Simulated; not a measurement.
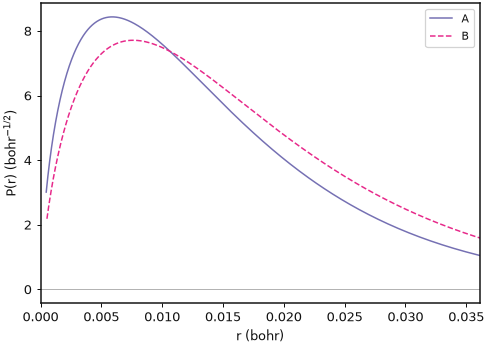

Two nuclei with the same 1 electrons, 1s1, were computed: Am⁹⁴⁺; Bh¹⁰⁶⁺. The calculation used the in-house radial solver at this level: scalar-relativistic Kohn-Sham, r2SCAN, spin-unpolarised, spherical densities, finite nucleus.

The plot shows P(r) = r R(r) of the 1s orbital in both runs (large components where relativistic).

Assign A and B.

A is Bh¹⁰⁶⁺ (⟨r⟩ = 0.0106 bohr, eigenvalue −189.7 keV); B is Am⁹⁴⁺ (⟨r⟩ = 0.0129 bohr, eigenvalue −141.5 keV). The larger nuclear charge pulls the orbital in.

Run times: two timed runs behind this needed 0.02 s of wall time each, on one thread (processor not recorded).
